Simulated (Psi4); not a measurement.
## Geometry relaxation, with input and output: CH$_{4}$AlNO (part 1 of 2)

System: CH$_{4}$AlNO.
Method: MP2/6-31G*, RHF (Psi4 1.11).

The atoms were displaced at random from an optimised geometry.

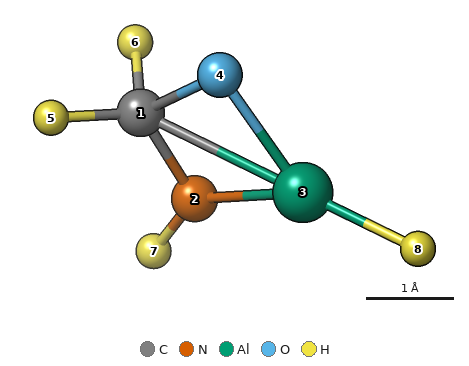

Figure 1. The input geometry (ball-and-stick view, seen at a tilt; atoms are numbered from 1 in the order of the input). Sticks mark near contacts.

Input (run.py):
```python
import numpy as np
from ase.calculators.psi4 import Psi4
from ase import Atoms
from ase.optimize import LBFGS

mol = Atoms(['C', 'N', 'Al', 'O', 'H', 'H', 'H', 'H'], positions=[
    [-0.202236, 0.709125, -0.395836],
    [0.438180, 0.286890, 0.688545],
    [0.002994, -1.365324, 0.218155],
    [-0.867594, -0.454970, -0.932447],
    [0.263057, 1.288843, -1.226615],
    [-0.983119, 1.372251, -0.034959],
    [1.121980, 0.871812, 1.195380],
    [0.149822, -2.868369, 0.606445],
])
calc = Psi4(atoms=mol, method='mp2', basis='6-31G*', memory='1600MB', num_threads=1, charge=0, multiplicity=1, label='psi4-calc')
calc.psi4.set_options({'freeze_core': 'true'})
mol.calc = calc

opt = LBFGS(mol)
done = opt.run(fmax=0.02, steps=60)
print('converged:', done)
for s, p in zip(mol.symbols, mol.positions):
    print(f'{s:2s} {p[0]:12.6f} {p[1]:12.6f} {p[2]:12.6f}')
```

Run on 1 thread of Intel Xeon @ 2.50GHz (Skylake/Cascade Lake), 176 GiB of memory available, shared host.

Launch command:
```bash
python run.py
```

What the program printed:
```
gradient() will perform analytic gradient computation.
    SCF Algorithm Type (re)set to DF.

   => Loading Basis Set <=

    Name: 6-31G*
    Role: ORBITAL
    Keyword: BASIS

         ---------------------------------------------------------
                                   SCF
                              RHF Reference
                        1 Threads,   1525 MiB Core
         ---------------------------------------------------------

  ==> Geometry <==

    Molecular point group: c1
    Full point group: C1

    Geometry (in Angstrom), charge = 0, multiplicity = 1:

       Center              X                  Y                   Z               Mass
    ------------   -----------------  -----------------  -----------------  -----------------
         C           -0.163521647008     1.188397369178    -0.367944544099    12.000000000000
         N            0.671391158956     0.674470107679     0.734280934081    14.003074004430
         AL           0.132495855000    -0.958168145712     0.290799650765    26.981538530000
         O           -0.750944622115    -0.015430052317    -0.905279930742    15.994914619570
         H            0.425936785218     1.691236556570    -1.145802694192     1.007825032230
         H           -0.960255622417     1.859143332840    -0.020888511898     1.007825032230
         H            1.255185166386     1.305968539368     1.263225356085     1.007825032230
         H            0.268464899372    -2.480708041977     0.664309708911     1.007825032230

  Running in c1 symmetry.

  Rotational constants: A =      0.37583  B =      0.25546  C =      0.15667 [cm^-1]
  Rotational constants: A =  11267.20223  B =   7658.41168  C =   4696.99558 [MHz]
  Nuclear repulsion =  157.888962379242798

  Charge       = 0
  Multiplicity = 1
  Electrons    = 38
  Nalpha       = 19
  Nbeta        = 19

  ==> Algorithm <==

  SCF Algorithm Type is DF.
  DIIS enabled.
  MOM disabled.
  Fractional occupation disabled.
  Guess Type is SAD.
  Energy threshold   = 1.00e-10
  Density threshold  = 1.00e-10
  Integral threshold = 1.00e-12

  ==> Primary Basis <==

  Basis Set: 6-31G*
    Blend: 6-31G*
    Number of shells: 34
    Number of basis functions: 72
    Number of Cartesian functions: 72
    Spherical Harmonics?: false
    Max angular momentum: 2

   => Loading Basis Set <=

    Name: (6-31G* AUX)
    Role: JKFIT
    Keyword: DF_BASIS_SCF

  ==> Integral Setup <==

  DFHelper Memory: AOs need 0.021 GiB; user supplied 1.118 GiB.
  SCF_SUBTYPE=INCORE selected. In-core MEM_DF algorithm will be used.
  Using in-core AOs.

  ==> MemDFJK: Density-Fitted J/K Matrices <==

    J tasked:                   Yes
    K tasked:                   Yes
    wK tasked:                   No
    Memory [MiB]:              1144
    Algorithm:                 Core
    Schwarz Cutoff:           1E-12
    Mask sparsity (%):       0.1929
    Fitting Condition:        1E-10

   => Auxiliary Basis Set <=

  Basis Set: (6-31G* AUX)
    Blend: CC-PVDZ-JKFIT
    Number of shells: 144
    Number of basis functions: 473
    Number of Cartesian functions: 473
    Spherical Harmonics?: false
    Max angular momentum: 3

  Minimum eigenvalue in the overlap matrix is 4.4008310262E-03.
  Reciprocal condition number of the overlap matrix is 6.0595439749E-04.
    Using symmetric orthogonalization.

  ==> Pre-Iterations <==

  SCF Guess: Superposition of Atomic Densities via on-the-fly atomic UHF (no occupation information).

   -------------------------
    Irrep   Nso     Nmo
   -------------------------
     A         72      72
   -------------------------
    Total      72      72
   -------------------------

  ==> Iterations <==

                           Total Energy        Delta E     RMS |[F,P]|

   @DF-RHF iter SAD:  -410.48065433504564   -4.10481e+02   0.00000e+00
   @DF-RHF iter   1:  -411.28278630057201   -8.02132e-01   7.99903e-03 DIIS/ADIIS
   @DF-RHF iter   2:  -411.38251382221239   -9.97275e-02   5.17513e-03 DIIS/ADIIS
   @DF-RHF iter   3:  -411.43424147713955   -5.17277e-02   4.87957e-04 DIIS/ADIIS
   @DF-RHF iter   4:  -411.43510379327535   -8.62316e-04   1.80762e-04 DIIS/ADIIS
   @DF-RHF iter   5:  -411.43518669214859   -8.28989e-05   5.10355e-05 DIIS
   @DF-RHF iter   6:  -411.43519546324410   -8.77110e-06   1.00032e-05 DIIS
   @DF-RHF iter   7:  -411.43519624181147   -7.78567e-07   3.17245e-06 DIIS
   @DF-RHF iter   8:  -411.43519631917110   -7.73596e-08   1.03200e-06 DIIS
   @DF-RHF iter   9:  -411.43519632630512   -7.13402e-09   2.76029e-07 DIIS
   @DF-RHF iter  10:  -411.43519632673548   -4.30362e-10   7.24402e-08 DIIS
   @DF-RHF iter  11:  -411.43519632677567   -4.01883e-11   1.84252e-08 DIIS
   @DF-RHF iter  12:  -411.43519632677788   -2.21689e-12   4.75717e-09 DIIS
   @DF-RHF iter  13:  -411.43519632677851   -6.25278e-13   9.99392e-10 DIIS
   @DF-RHF iter  14:  -411.43519632677845    5.68434e-14   2.17880e-10 DIIS
   @DF-RHF iter  15:  -411.43519632677857   -1.13687e-13   5.90108e-11 DIIS
  Energy and wave function converged.

  ==> Post-Iterations <==

    Orbital Energies [Eh]
    ---------------------

    Doubly Occupied:

       1A    -58.474857     2A    -20.522282     3A    -15.527201
       4A    -11.295575     5A     -4.898361     6A     -3.213887
       7A     -3.212179     8A     -3.211151     9A     -1.309893
      10A     -1.110748    11A     -0.841311    12A     -0.685606
      13A     -0.627852    14A     -0.559021    15A     -0.531381
      16A     -0.482877    17A     -0.449919    18A     -0.427994
      19A     -0.365844

    Virtual:

      20A      0.084457    21A      0.112824    22A      0.128063
      23A      0.186301    24A      0.264168    25A      0.291373
      26A      0.320659    27A      0.356169    28A      0.360184
      29A      0.369520    30A      0.430766    31A      0.453576
      32A      0.545693    33A      0.690930    34A      0.701324
      35A      0.747172    36A      0.790253    37A      0.818605
      38A      0.884655    39A      0.950742    40A      1.040592
      41A      1.062695    42A      1.091925    43A      1.123014
      44A      1.185635    45A      1.203620    46A      1.258034
      47A      1.317018    48A      1.349932    49A      1.360181
      50A      1.478971    51A      1.536168    52A      1.661342
      53A      1.718846    54A      1.914549    55A      2.050543
      56A      2.138690    57A      2.246601    58A      2.291363
      59A      2.317362    60A      2.362837    61A      2.402289
      62A      2.546359    63A      2.636849    64A      2.674052
      65A      2.735658    66A      2.756783    67A      2.973149
      68A      3.110299    69A      3.219274    70A      4.153072
      71A      4.468806    72A      4.741282

    Final Occupation by Irrep:
              A
    DOCC [    19 ]
    NA   [    19 ]
    NB   [    19 ]

  @DF-RHF Final Energy:  -411.43519632677857

   => Energetics <=

    Nuclear Repulsion Energy =            157.8889623792427983
    One-Electron Energy =                -883.1524397711571055
    Two-Electron Energy =                 313.8282810651357408
    Total Energy =                       -411.4351963267785663

Computation Completed

Properties will be evaluated at   0.000000,   0.000000,   0.000000 [a0]

Properties computed using the SCF density matrix

 Multipole Moments:

 ------------------------------------------------------------------------------------
     Multipole            Electronic (a.u.)      Nuclear  (a.u.)        Total (a.u.)
 ------------------------------------------------------------------------------------

 L = 1.  Multiply by 2.5417464519 to convert [e a0] to [Debye]
 Dipole X            :         -0.1889388            0.7990302            0.6100915
 Dipole Y            :         -3.1819522            3.1136810           -0.0682712
 Dipole Z            :          0.2291476            0.4370920            0.6662396
 Magnitude           :                                                    0.9059513

 ------------------------------------------------------------------------------------

	total time  =          1 seconds =       0.02 minutes

  //>>>>>>>>>>>>>>>>>>>>>>>>>>>>>>>>>>>//
  //               DFMP2               //
  //<<<<<<<<<<<<<<<<<<<<<<<<<<<<<<<<<<<//

   => Loading Basis Set <=

    Name: (6-31G* AUX)
    Role: RIFIT
    Keyword: DF_BASIS_MP2

	 --------------------------------------------------------
	                          DF-MP2
	      2nd-Order Density-Fitted Moller-Plesset Theory
	              RMP2 Wavefunction,   1 Threads

	 --------------------------------------------------------

   => Auxiliary Basis Set <=

  Basis Set: (6-31G* AUX)
    Blend: CC-PVDZ-RI
    Number of shells: 102
    Number of basis functions: 300
    Number of Cartesian functions: 348
    Spherical Harmonics?: true
    Max angular momentum: 3

	 --------------------------------------------------------
	                 NBF =    72, NAUX =   300
	 --------------------------------------------------------
	   CLASS    FOCC     OCC    AOCC    AVIR     VIR    FVIR
	   PAIRS       8      19      11      53      53       0
	 --------------------------------------------------------

  DFHelper Memory: AOs need 0.021 GiB; user supplied 1.118 GiB.
  SCF_SUBTYPE=INCORE selected. In-core MEM_DF algorithm will be used.
  Using in-core AOs.

         ------------------------------------------------------------
                                     CPHF
         ------------------------------------------------------------

  ==> Geometry <==

    Molecular point group: c1
    Full point group: C1

    Geometry (in Angstrom), charge = 0, multiplicity = 1:

       Center              X                  Y                   Z               Mass
    ------------   -----------------  -----------------  -----------------  -----------------
         C           -0.163521647008     1.188397369178    -0.367944544099    12.000000000000
         N            0.671391158956     0.674470107679     0.734280934081    14.003074004430
         AL           0.132495855000    -0.958168145712     0.290799650765    26.981538530000
         O           -0.750944622115    -0.015430052317    -0.905279930742    15.994914619570
         H            0.425936785218     1.691236556570    -1.145802694192     1.007825032230
         H           -0.960255622417     1.859143332840    -0.020888511898     1.007825032230
         H            1.255185166386     1.305968539368     1.263225356085     1.007825032230
         H            0.268464899372    -2.480708041977     0.664309708911     1.007825032230

  Nuclear repulsion =  157.888962379242798
  Reference energy  = -411.435196326778566

  ==> Basis Set <==

  Basis Set: 6-31G*
    Blend: 6-31G*
    Number of shells: 34
    Number of basis functions: 72
    Number of Cartesian functions: 72
    Spherical Harmonics?: false
    Max angular momentum: 2

   Number of roots    =         1
   Preconditioning    =    JACOBI
   Convergence cutoff =     1E-06
   Maximum iterations =       100

  ==> MemDFJK: Density-Fitted J/K Matrices <==

    J tasked:                   Yes
    K tasked:                   Yes
    wK tasked:                   No
    Memory [MiB]:              1144
    Algorithm:                 Core
    Schwarz Cutoff:           1E-12
    Mask sparsity (%):       0.1929
    Fitting Condition:        1E-10

   => Auxiliary Basis Set <=

  Basis Set: (6-31G* AUX)
    Blend: CC-PVDZ-JKFIT
    Number of shells: 144
    Number of basis functions: 473
    Number of Cartesian functions: 473
    Spherical Harmonics?: false
    Max angular momentum: 3

  ==> CPHF Iterations <==

  => Iterations <=

             Iter  Converged  Remaining    Residual
  CGR           1          0          1   1.334E-01
  CGR           2          0          1   2.951E-02
  CGR           3          0          1   1.371E-02
  CGR           4          0          1   3.113E-03
  CGR           5          0          1   1.087E-03
  CGR           6          0          1   3.171E-04
  CGR           7          0          1   8.920E-05
  CGR           8          0          1   2.456E-05
  CGR           9          0          1   5.884E-06
  CGR          10          0          1   1.442E-06
  CGR          11          1          0   2.056E-07

    CGRSolver converged.

  ==> DFCorrGrad: Density-Fitted Correlated Gradients <==

    Integrals threads:           1
    Memory [GiB]:            1.118
    Schwarz Cutoff:          0E+00
    Fitting Condition:       1E-10

   => Auxiliary Basis Set <=

  Basis Set: (6-31G* AUX)
    Blend: CC-PVDZ-JKFIT
    Number of shells: 144
    Number of basis functions: 473
    Number of Cartesian functions: 473
    Spherical Harmonics?: false
    Max angular momentum: 3

	-----------------------------------------------------------
	 ==================> DF-MP2 Energies <====================
	-----------------------------------------------------------
	 Reference Energy          =    -411.4351963267785663 [Eh]
	 Singles Energy            =      -0.0000000000000000 [Eh]
	 Same-Spin Energy          =      -0.1355660216671272 [Eh]
	 Opposite-Spin Energy      =      -0.3892333334197301 [Eh]
	 Correlation Energy        =      -0.5247993550868573 [Eh]
	 Total Energy              =    -411.9599956818654505 [Eh]
	-----------------------------------------------------------
	 ================> DF-SCS-MP2 Energies <==================
	-----------------------------------------------------------
	 SCS Same-Spin Scale       =       0.3333333333333333 [-]
	 SCS Opposite-Spin Scale   =       1.2000000000000000 [-]
	 SCS Same-Spin Energy      =      -0.0451886738890424 [Eh]
	 SCS Opposite-Spin Energy  =      -0.4670800001036761 [Eh]
	 SCS Correlation Energy    =      -0.5122686739927185 [Eh]
	 SCS Total Energy          =    -411.9474650007712739 [Eh]
	-----------------------------------------------------------

  -Total Gradient:
     Atom            X                  Y                   Z
    ------   -----------------  -----------------  -----------------
       1        0.000109553242    -0.000109721341     0.000201935244
       2       -0.000206982081    -0.000086555734     0.000104311366
       3        0.000026229381     0.000001834865    -0.000022779525
       4       -0.000127708722     0.000157519989    -0.000039230866
       5        0.000131222516     0.000026521252     0.000136914188
       6       -0.000089128009    -0.000006941167    -0.000146165295
       7        0.000057581182    -0.000011869860    -0.000281668187
       8        0.000099232490     0.000029211999     0.000046683075

	total time  =          2 seconds =       0.03 minutes
```

Time and hardware: the Psi4 run behind this (8 atoms in its input) took 40 s (wall time) on one thread of Intel Xeon Platinum 8259CL (Skylake/Cascade Lake). The machine was shared with other jobs.
